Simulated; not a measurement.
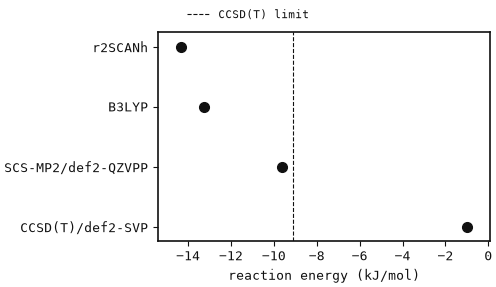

Electronic reaction energy of ScHOF₂ ([OH][Sc]([F])[F]) + CH₄AlClS ([CH3][Al]([SH])[Cl]) → ScClF₂ ([F][Sc]([F])[Cl]) + CH₅AlOS ([CH3][Al]([OH])[SH]) (SMILES in brackets) at several levels (functionals in def2-TZVPP unless a basis is named), isolated molecules at PBE0-D4 triple-zeta geometries, minima by their frequencies, no zero-point or thermal terms. The line is frozen-core CCSD(T) at the basis limit (MP2 extrapolated from triple and quadruple zeta, plus CCSD(T) less MP2 in a smaller set). The distance of SCS-MP2/def2-QZVPP and CCSD(T)/def2-SVP to the limit includes basis error.

What do zero-point energy and temperature add?

Answer. Zero-point change 2.1 kJ/mol; at 298.15 K and 1 bar the CCSD(T) limit plus thermal terms gives an enthalpy of reaction of −7.7 and a free energy of −7.2 kJ/mol (harmonic PBE0-D4 modes, ideal gas).

Give the values.

Answer.
```
             level  kJ/mol  less CCSD(T) limit
           r2SCANh   −14.3                −5.2
             B3LYP   −13.2                −4.1
SCS-MP2/def2-QZVPP    −9.6                −0.5
  CCSD(T)/def2-SVP    −1.0                 8.2
     CCSD(T) limit    −9.1                 0.0
```

Known limits of this run: no scalar relativity up to krypton; outer-core shells are correlated without core-valence functions, which makes the correlated values less sure.
